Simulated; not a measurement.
**Geometry relaxation of HgPt2As2 (part 1 of 2)**

- system: HgPt2As2 (5 atoms in the cell)
- method: DFT, r2SCAN+rVV10, plane waves, PAW, no spin polarisation

The structure was built on a prototype by a generator; it need not be a known phase. The geometry comes from this level: PBEsol. Figures and captions count atoms from 1; the log counts them from 0 in places.

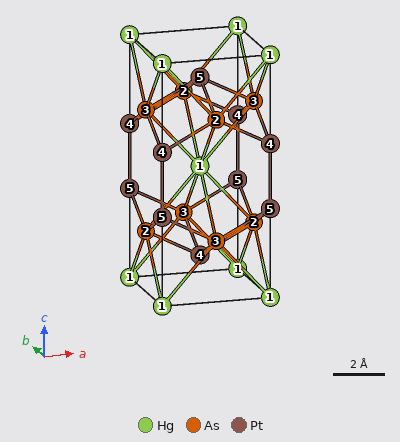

**Figure 1.** The starting structure (ball-and-stick view of the cell 2 times as large as that of the calculation, set on its symmetry axes, seen slightly off an axis; atoms are numbered from 1 in the order of the input). An atom can appear more than once, as a periodic image.

## Input
```yaml
crystal:
  lattice:
    - [-2.2261495914, 2.2261495914, 4.9654071781]
    - [2.2261495914, -2.2261495914, 4.9654071781]
    - [2.2261495914, 2.2261495914, -4.9654071781]
  atoms:
    - { symbol: Hg, position: [0.0, 0.0, 0.0] }
    - { symbol: As, position: [0.75, 0.25, 0.5] }
    - { symbol: As, position: [0.25, 0.75, 0.5] }
    - { symbol: Pt, position: [0.6337531625, 0.6337531625, 0.0] }
    - { symbol: Pt, position: [0.3662468375, 0.3662468375, 0.0] }
kpoints:
  mp_grid: { grid: [8, 8, 8] }
hamiltonian:
  xc: r2scan
  dispersion: rvv10
scf:
  occupations: { method: fermi_dirac, width: 0.03 }
relax:
  f_tol: 0.01
  cell: {}
  max_steps: 120
```

Hardware: 2 threads of Arm Neoverse V2, 24 GiB of memory available, shared host.

Command:
```bash
dft run input.yaml --threads 2 --pin off --max-ram 2211MiB --backend cpu --events-out ev --progress --plain --runs-dir out
```

## Output
```
Engine: dft, aarch64-unknown-linux-gnu
Pseudopotentials: kind: paw
Pseudopotential: Hg, paw, valence charge 20, recommended cutoff 500 eV (meta_gga), Hg.paw
Pseudopotential: As, paw, valence charge 15, recommended cutoff 500 eV (meta_gga), As.paw
Pseudopotential: Pt, paw, valence charge 18, recommended cutoff 500 eV (meta_gga), Pt.paw
Functional definition: r2SCAN+rVV10
  parameter k0 = 0.174
  parameter k1 = 0.065
  parameter a1 = 4.9479
  exchange = r2scan_x(k0 = k0, k1 = k1, a1 = a1)
  correlation = r2scan_c + rvv10(11.95, 0.0093)
Crystal: 5 atoms, lattice volume = 98.429 Å³
Basis set: ecut = 500 eV, 2519 PW (Γ), exchange–correlation on 192×192×192 points (64 copies of the dense FFT grid, shifted against one another)
Bands: 52, of which v1, the nominal top of the filled ones, is band 43 counted from 1 (42 counted from 0)
Symmetry: 16 space group operations
Space group: I4/mmm (ITA 139), of the structure as read, at distance tolerance 4.6e-5 Å
k-points: 59 of 512
Non-local potential: Hg, projectors of the file, l = 0: 3, l = 1: 2, l = 2: 2, l = 3: 1
Non-local potential: As, projectors of the file, l = 0: 2, l = 1: 2, l = 2: 3, l = 3: 1
Non-local potential: Pt, projectors of the file, l = 0: 3, l = 1: 2, l = 2: 2, l = 3: 1
PAW form: soft (Blöchl's): semilocal exchange-correlation on the pseudo side does not see the compensation charge
rVV10 density: all electrons in the spheres
PAW frozen core: Hg, regenerated for the run's functional (the file was generated under x = pbe(κ = 0.804, μ = 0.2195149727645171), c = pbe(β = 0.06672455060314922))
PAW frozen core: As, regenerated for the run's functional (the file was generated under x = pbe(κ = 0.804, μ = 0.2195149727645171), c = pbe(β = 0.06672455060314922))
PAW frozen core: Pt, regenerated for the run's functional (the file was generated under x = pbe(κ = 0.804, μ = 0.2195149727645171), c = pbe(β = 0.06672455060314922))
PAW one-centre angular grid: Hg, 590 points (default); XC on 160 Gauss nodes
PAW one-centre angular grid: As, 590 points (default); XC on 160 Gauss nodes
PAW one-centre angular grid: Pt, 590 points (default); XC on 160 Gauss nodes
Initial density: superposition of atomic densities (neutral atoms: chi_scale 0, normalization atom), corrected by the library's trained network
Initial wavefunctions: pseudopotential atomic-orbital guess
Functional: x = r2scan, c = r2scan + rvv10(b = 11.95, C = 0.0093); τ floored in thin density (d = 2e-4 eV/Å³)
SCF iter   1: F=—  HF=-48618.809818 eV  |F-HF|=—  |Δ(HF+E_count)|=         —  Δρ=1.23e-2  dr2=1.52e-1  dr2_τ=4.37e-2  ethr=1.77e-3  ⟨swp⟩=6.2  Hψ=10569  notcnv=0  defer=8
preconditioner: auto → Kerker (q_TF=auto, 2.668 Å⁻¹)  [metal: Δε(μ)=0.029 eV  Ē_g=9.821 eV  σ=0.030 eV  W_gap=0.23  n_scr=32 (ndim 8)  ℏωp=24.3 eV  f_vac=0.005  D(μ)=2.24/eV (n_scr^D=14)]
SCF iter   2: F=—  HF=-48618.810714 eV  |F-HF|=—  |Δ(HF+E_count)|=   8.96e-4  Δρ=4.85e-3  dr2=2.03e-2  dr2_τ=4.88e-3  ethr=1.77e-4  ⟨swp⟩=2.0  Hψ=4613  notcnv=0  defer=140
SCF iter   3: F=—  HF=-48618.812709 eV  |F-HF|=—  |Δ(HF+E_count)|=   2.00e-3  Δρ=2.20e-3  dr2=5.53e-3  dr2_τ=1.39e-4  ethr=2.36e-5  ⟨swp⟩=2.0  Hψ=4280  notcnv=0  defer=140
SCF iter   4: F=—  HF=-48618.813106 eV  |F-HF|=—  |Δ(HF+E_count)|=   3.96e-4  Δρ=4.77e-4  dr2=3.13e-4  dr2_τ=1.12e-5  ethr=6.43e-6  ⟨swp⟩=2.0  Hψ=4048  notcnv=0  defer=140
SCF iter   5: F=—  HF=-48618.813212 eV  |F-HF|=—  |Δ(HF+E_count)|=   1.07e-4  Δρ=1.55e-4  dr2=3.74e-5  dr2_τ=1.73e-6  ethr=3.64e-7  ⟨swp⟩=2.0  Hψ=3908  notcnv=0  defer=140
SCF iter   6: F=—  HF=-48618.813105 eV  |F-HF|=—  |Δ(HF+E_count)|=   1.07e-4  Δρ=5.69e-5  dr2=5.97e-6  dr2_τ=3.46e-7  ethr=4.35e-8  ⟨swp⟩=2.0  Hψ=4751  notcnv=0  defer=140
SCF iter   7: F=—  HF=-48618.813103 eV  |F-HF|=—  |Δ(HF+E_count)|=   1.75e-6  Δρ=2.95e-5  dr2=1.18e-6  dr2_τ=3.57e-8  ethr=6.95e-9  ⟨swp⟩=2.0  Hψ=4749  notcnv=0  defer=140
SCF iter   8: F=—  HF=-48618.813104 eV  |F-HF|=—  |Δ(HF+E_count)|=   1.49e-7  Δρ=1.02e-5  dr2=2.29e-7  dr2_τ=4.81e-9  ethr=1.37e-9  ⟨swp⟩=2.0  Hψ=4751  notcnv=0  defer=140
SCF iter   9: F=-48618.813104 eV  HF=-48618.813104 eV  |F-HF|=1.00e-9  |Δ(HF+E_count)|=   1.15e-8  Δρ=2.79e-6  dr2=1.37e-8  dr2_τ=2.52e-10  ethr=1.16e-10  ⟨swp⟩=4.0  Hψ=9504  notcnv=0
SCF 1 converged in 9 iterations: F = -48618.813104 eV  dr2 = 1.37e-8
  greatest PAW one-centre occupation: 1.001 electrons in one spin orbital (limit 2), on the Hg atom at site 0 (counted from 0), in its partial waves of l = 0
relax step   1: F+E_penalty+E_count = -48618.81310359 eV  Δ(F+E_penalty+E_count) = +0.000e0 eV  max|allowed force component| = 2.507e-1 eV/Å  Δτ_max = 0.0000 Å  P = +1.190 GPa  Ω = 98.429 Å³  (9 SCF iters, dr2 threshold 1.00e-7 eV, accepted)
Crystal: 5 atoms, lattice volume = 100.516 Å³
Basis set: ecut = 500 eV, 2567 PW (Γ), exchange–correlation on 192×192×192 points (64 copies of the dense FFT grid, shifted against one another)
rVV10 density: all electrons in the spheres
Initial density: handed on by an earlier stage of this run
Initial wavefunctions: those handed on with the density
iter 1 solved again at ethr=8.80e-6 eV; its pass at ethr=3.10e-3 eV (dr2=7.57e-3 eV) is discarded
SCF iter   1: F=—  HF=-48618.608493 eV  |F-HF|=—  |Δ(HF+E_count)|=         —  Δρ=3.09e-3  dr2=7.85e-3  dr2_τ=4.38e-1  ethr=8.80e-6  ⟨swp⟩=2.0  Hψ=15394  notcnv=0
preconditioner: auto → Kerker (q_TF=auto, 2.658 Å⁻¹)  [metal: Δε(μ)=0.033 eV  Ē_g=9.620 eV  σ=0.030 eV  W_gap=0.25  n_scr=32 (ndim 8)  ℏωp=24.0 eV  f_vac=0.008  D(μ)=1.82/eV (n_scr^D=10)]
SCF iter   2: F=—  HF=-48618.822663 eV  |F-HF|=—  |Δ(HF+E_count)|=   2.14e-1  Δρ=1.99e-3  dr2=4.06e-3  dr2_τ=3.03e-4  ethr=8.80e-6  ⟨swp⟩=2.6  Hψ=6177  notcnv=0
SCF iter   3: F=—  HF=-48618.822325 eV  |F-HF|=—  |Δ(HF+E_count)|=   3.37e-4  Δρ=1.29e-3  dr2=1.74e-3  dr2_τ=6.92e-5  ethr=4.72e-6  ⟨swp⟩=1.3  Hψ=3102  notcnv=0
SCF iter   4: F=—  HF=-48618.822135 eV  |F-HF|=—  |Δ(HF+E_count)|=   1.90e-4  Δρ=1.64e-4  dr2=2.72e-5  dr2_τ=1.28e-5  ethr=2.02e-6  ⟨swp⟩=2.0  Hψ=3871  notcnv=0
SCF iter   5: F=—  HF=-48618.822006 eV  |F-HF|=—  |Δ(HF+E_count)|=   1.29e-4  Δρ=8.15e-5  dr2=6.34e-6  dr2_τ=2.96e-7  ethr=3.16e-8  ⟨swp⟩=2.0  Hψ=4827  notcnv=0
SCF iter   6: F=—  HF=-48618.822009 eV  |F-HF|=—  |Δ(HF+E_count)|=   2.57e-6  Δρ=2.42e-5  dr2=8.23e-7  dr2_τ=7.44e-8  ethr=7.38e-9  ⟨swp⟩=2.0  Hψ=4782  notcnv=0
SCF iter   7: F=-48618.822009 eV  HF=-48618.822009 eV  |F-HF|=5.48e-8  |Δ(HF+E_count)|=   6.63e-8  Δρ=1.25e-5  dr2=1.66e-7  dr2_τ=1.20e-8  ethr=5.81e-10  ⟨swp⟩=4.0  Hψ=9605  notcnv=0
SCF 2 converged in 7 iterations: F = -48618.822009 eV  dr2 = 1.66e-7
relax step   2: F+E_penalty+E_count = -48618.82200898 eV  Δ(F+E_penalty+E_count) = -8.905e-3 eV  max|allowed force component| = 2.487e-2 eV/Å  Δτ_max = 0.0315 Å  P = -0.798 GPa  Ω = 100.516 Å³  energy of the carried Pulay correction = -6.367e-4 eV  (7 SCF iters, dr2 threshold 5.00e-7 eV, accepted)
Crystal: 5 atoms, lattice volume = 99.833 Å³
rVV10 density: all electrons in the spheres
iter 1 solved again at ethr=5.38e-7 eV; its pass at ethr=3.10e-3 eV (dr2=4.62e-4 eV) is discarded
SCF iter   1: F=—  HF=-48618.816426 eV  |F-HF|=—  |Δ(HF+E_count)|=         —  Δρ=7.04e-4  dr2=4.84e-4  dr2_τ=1.01e-2  ethr=5.38e-7  ⟨swp⟩=3.0  Hψ=13295  notcnv=0
preconditioner: auto → Kerker (q_TF=auto, 2.661 Å⁻¹)  [metal: Δε(μ)=0.054 eV  Ē_g=9.671 eV  σ=0.030 eV  W_gap=0.40  n_scr=32 (ndim 8)  ℏωp=24.1 eV  f_vac=0.007  D(μ)=1.74/eV (n_scr^D=10)]
SCF iter   2: F=—  HF=-48618.824853 eV  |F-HF|=—  |Δ(HF+E_count)|=   8.43e-3  Δρ=3.09e-4  dr2=1.18e-4  dr2_τ=3.08e-5  ethr=5.38e-7  ⟨swp⟩=2.0  Hψ=5589  notcnv=0
SCF iter   3: F=—  HF=-48618.824847 eV  |F-HF|=—  |Δ(HF+E_count)|=   5.89e-6  Δρ=1.97e-4  dr2=5.43e-5  dr2_τ=2.18e-6  ethr=1.37e-7  ⟨swp⟩=1.0  Hψ=3070  notcnv=0
SCF iter   4: F=—  HF=-48618.824843 eV  |F-HF|=—  |Δ(HF+E_count)|=   4.29e-6  Δρ=3.91e-5  dr2=1.32e-6  dr2_τ=1.28e-7  ethr=6.31e-8  ⟨swp⟩=2.0  Hψ=3842  notcnv=0
SCF iter   5: F=-48618.824843 eV  HF=-48618.824843 eV  |F-HF|=1.68e-7  |Δ(HF+E_count)|=   1.16e-7  Δρ=1.18e-5  dr2=3.25e-7  dr2_τ=8.37e-9  ethr=5.81e-10  ⟨swp⟩=4.0  Hψ=10228  notcnv=0
SCF 3 converged in 5 iterations: F = -48618.824843 eV  dr2 = 3.25e-7
relax step   3: F+E_penalty+E_count = -48618.82484298 eV  Δ(F+E_penalty+E_count) = -2.834e-3 eV  max|allowed force component| = 1.592e-4 eV/Å  Δτ_max = 0.0034 Å  P = -0.119 GPa  Ω = 99.833 Å³  energy of the carried Pulay correction = -4.298e-4 eV  (5 SCF iters, dr2 threshold 5.00e-7 eV, accepted)
Crystal: 5 atoms, lattice volume = 99.670 Å³
rVV10 density: all electrons in the spheres
iter 1 solved again at ethr=1.63e-7 eV; its pass at ethr=3.10e-3 eV (dr2=1.40e-4 eV) is discarded
SCF iter   1: F=—  HF=-48618.823515 eV  |F-HF|=—  |Δ(HF+E_count)|=         —  Δρ=3.31e-4  dr2=1.21e-4  dr2_τ=2.45e-3  ethr=1.63e-7  ⟨swp⟩=3.0  Hψ=13775  notcnv=0
preconditioner: auto → Kerker (q_TF=auto, 2.662 Å⁻¹)  [metal: Δε(μ)=0.040 eV  Ē_g=9.681 eV  σ=0.030 eV  W_gap=0.31  n_scr=32 (ndim 8)  ℏωp=24.1 eV  f_vac=0.007  D(μ)=1.68/eV (n_scr^D=10)]
SCF iter   2: F=—  HF=-48618.825272 eV  |F-HF|=—  |Δ(HF+E_count)|=   1.76e-3  Δρ=1.69e-4  dr2=2.15e-5  dr2_τ=5.01e-6  ethr=1.41e-7  ⟨swp⟩=2.0  Hψ=5553  notcnv=0
SCF iter   3: F=—  HF=-48618.825277 eV  |F-HF|=—  |Δ(HF+E_count)|=   4.81e-6  Δρ=1.03e-4  dr2=9.88e-6  dr2_τ=4.73e-7  ethr=2.50e-8  ⟨swp⟩=1.0  Hψ=3069  notcnv=0
SCF iter   4: F=—  HF=-48618.825278 eV  |F-HF|=—  |Δ(HF+E_count)|=   1.97e-6  Δρ=2.79e-5  dr2=1.24e-6  dr2_τ=3.91e-8  ethr=1.15e-8  ⟨swp⟩=2.0  Hψ=4164  notcnv=0
SCF iter   5: F=-48618.825278 eV  HF=-48618.825279 eV  |F-HF|=1.43e-7  |Δ(HF+E_count)|=   1.34e-7  Δρ=8.64e-6  dr2=1.82e-7  dr2_τ=5.08e-9  ethr=2.94e-10  ⟨swp⟩=2.5  Hψ=10982  notcnv=0
SCF 4 converged in 5 iterations: F = -48618.825278 eV  dr2 = 1.82e-7
relax step   4: F+E_penalty+E_count = -48618.82527847 eV  Δ(F+E_penalty+E_count) = -4.355e-4 eV  max|allowed force component| = 1.063e-3 eV/Å  Δτ_max = 0.0015 Å  P = +0.047 GPa  Ω = 99.670 Å³  energy of the carried Pulay correction = -3.802e-4 eV  (5 SCF iters, dr2 threshold 2.52e-7 eV, accepted)
Crystal: 5 atoms, lattice volume = 99.726 Å³
rVV10 density: all electrons in the spheres
iter 1 solved again at ethr=1.99e-8 eV; its pass at ethr=3.10e-3 eV (dr2=1.71e-5 eV) is discarded
SCF iter   1: F=—  HF=-48618.824945 eV  |F-HF|=—  |Δ(HF+E_count)|=         —  Δρ=1.20e-4  dr2=1.48e-5  dr2_τ=4.02e-4  ethr=1.99e-8  ⟨swp⟩=3.0  Hψ=13340  notcnv=0
preconditioner: auto → Kerker (q_TF=auto, 2.662 Å⁻¹)  [metal: Δε(μ)=0.034 eV  Ē_g=9.676 eV  σ=0.030 eV  W_gap=0.26  n_scr=32 (ndim 8)  ℏωp=24.1 eV  f_vac=0.007  D(μ)=1.64/eV (n_scr^D=10)]
SCF iter   2: F=—  HF=-48618.825295 eV  |F-HF|=—  |Δ(HF+E_count)|=   3.50e-4  Δρ=8.16e-5  dr2=5.48e-6  dr2_τ=2.86e-7  ethr=1.73e-8  ⟨swp⟩=2.0  Hψ=5620  notcnv=0
SCF iter   3: F=—  HF=-48618.825297 eV  |F-HF|=—  |Δ(HF+E_count)|=   1.78e-6  Δρ=2.99e-5  dr2=1.06e-6  dr2_τ=9.46e-8  ethr=6.37e-9  ⟨swp⟩=2.1  Hψ=3911  notcnv=0
SCF iter   4: F=—  HF=-48618.825297 eV  |F-HF|=—  |Δ(HF+E_count)|=   2.23e-7  Δρ=1.20e-5  dr2=2.42e-7  dr2_τ=5.82e-9  ethr=1.23e-9  ⟨swp⟩=2.0  Hψ=4292  notcnv=0
SCF iter   5: F=—  HF=-48618.825297 eV  |F-HF|=—  |Δ(HF+E_count)|=   4.99e-9  Δρ=7.87e-6  dr2=1.11e-7  dr2_τ=1.95e-9  ethr=2.82e-10  ⟨swp⟩=2.0  Hψ=3780  notcnv=0
SCF iter   6: F=—  HF=-48618.825297 eV  |F-HF|=—  |Δ(HF+E_count)|=   2.12e-8  Δρ=5.22e-6  dr2=4.02e-8  dr2_τ=1.29e-9  ethr=1.29e-10  ⟨swp⟩=2.0  Hψ=3974  notcnv=0
SCF iter   7: F=-48618.825297 eV  HF=-48618.825297 eV  |F-HF|=2.63e-9  |Δ(HF+E_count)|=   3.49e-9  Δρ=2.49e-6  dr2=8.62e-9  dr2_τ=2.71e-10  ethr=2.00e-11  ⟨swp⟩=4.0  Hψ=9460  notcnv=0
SCF 5 converged in 7 iterations: F = -48618.825297 eV  dr2 = 8.62e-9
relax step   5: F+E_penalty+E_count = -48618.82529713 eV  Δ(F+E_penalty+E_count) = -1.866e-5 eV  max|allowed force component| = 1.396e-2 eV/Å  Δτ_max = 0.0002 Å  P = -0.044 GPa  Ω = 99.726 Å³  energy of the carried Pulay correction = -3.974e-4 eV  (7 SCF iters, dr2 threshold 1.72e-8 eV, accepted)
Crystal: 5 atoms, lattice volume = 99.705 Å³
rVV10 density: all electrons in the spheres
iter 1 solved again at ethr=1.05e-8 eV; its pass at ethr=3.10e-3 eV (dr2=9.05e-6 eV) is discarded
```

Run time: the r2SCAN+rVV10 relaxation behind this (5 atoms in its input) took 2.1 min of wall time on 2 threads of Arm Neoverse V2. The machine was shared, so the time is rough. The program was a development build.
